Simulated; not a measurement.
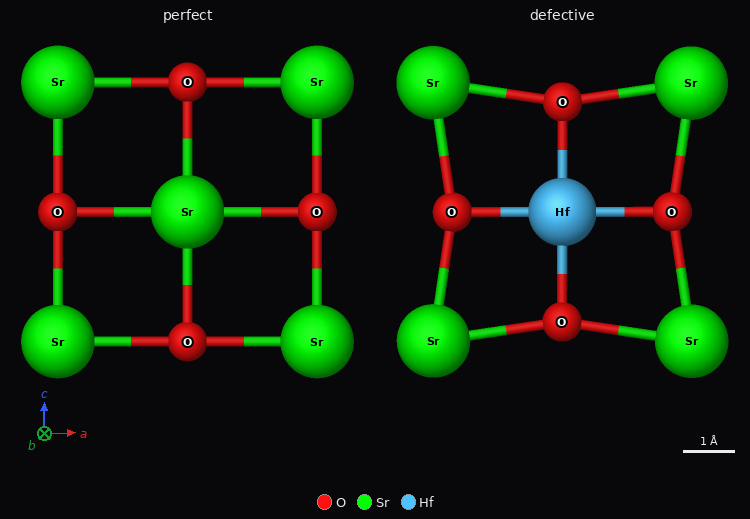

Left: perfect SrO. Right: the same region with one point defect, after relaxing the atoms in a supercell of 64 sites. A ball-and-stick model of the atoms within 4.6 Å of one point, in a slice 3.4 Å thick across the line of sight, seen along the b axis.

All numbers below come from an electronic-structure code, DFT, PBEsol, PAW, plane waves. Set-up: plane-wave cutoff 420 eV; k-point mesh 1 × 1 × 1; mesh shifted by (0.25, 0.25, 0.25); collinear spin. Fermi-Dirac smearing of 0.01 eV. The axes drawn are those of the host's conventional cell.

> What kind of defect was made?

A strontium atom is replaced by hafnium.

The charge state of the cell is 0.

> What does the relaxation do around it?

In the host the Sr atom has 6 O at 2.56 Å; the Hf atom ends with 6 O at 2.17 Å. Of the host's atoms, an oxygen atom moves furthest from its site, by 0.39 Å. The cell's net moment is 2.00 μB.

Run time: the PBEsol relaxation behind this (64 atoms in its input) took 10 s on one NVIDIA GB200 GPU, with 8 threads of Arm Neoverse V2. The machine was shared with other jobs. The program was a development build.
